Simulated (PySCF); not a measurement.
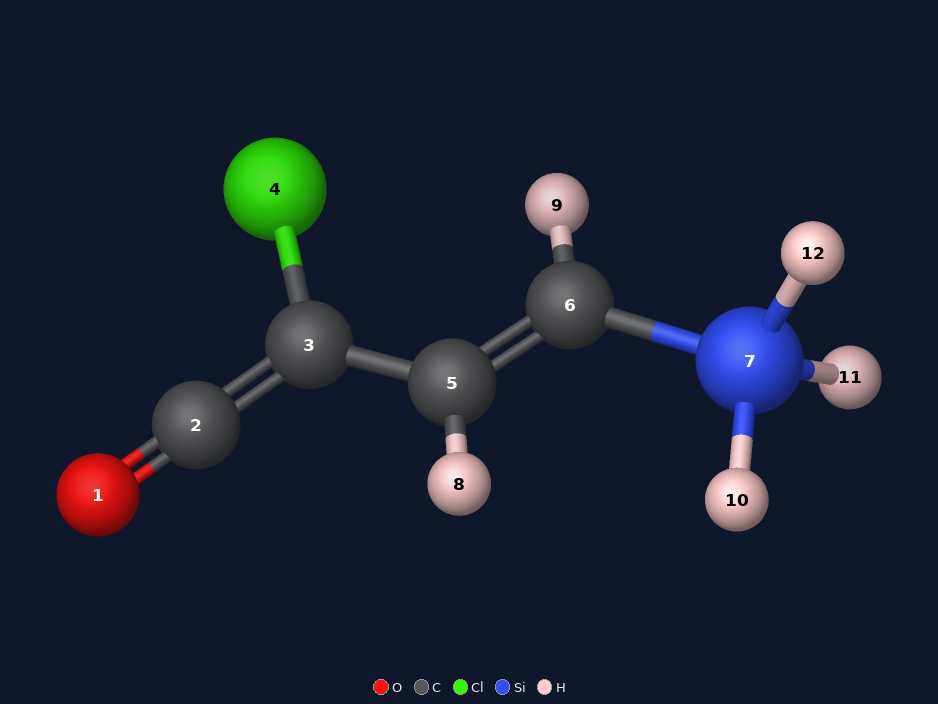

Atoms carry their numbers in the input. Computed geometry: PBE0-D3(BJ)/def2-SVP optimisation. No frequency run is at hand to confirm it as a minimum.

List the bonds and their lengths.

```json
{"bond": "O1–C2", "length (Å)": "1.158", "order": "double"}
{"bond": "C2–C3", "length (Å)": "1.333", "order": "double"}
{"bond": "C3–Cl4", "length (Å)": "1.738", "order": "single"}
{"bond": "C3–C5", "length (Å)": "1.451", "order": "single"}
{"bond": "C5–C6", "length (Å)": "1.346", "order": "double"}
{"bond": "C5–H8", "length (Å)": "1.097", "order": "single"}
{"bond": "C6–Si7", "length (Å)": "1.860", "order": "single"}
{"bond": "C6–H9", "length (Å)": "1.097", "order": "single"}
{"bond": "Si7–H10", "length (Å)": "1.496", "order": "single"}
{"bond": "Si7–H11", "length (Å)": "1.497", "order": "single"}
{"bond": "Si7–H12", "length (Å)": "1.497", "order": "single"}
```

The PBE0-D3(BJ)/def2-SVP geometry optimisation behind this (12 atoms in its input) took 90 s (wall time) on one thread of Arm Neoverse N1, with a peak memory of 0.52 GiB. The host was shared with other jobs.
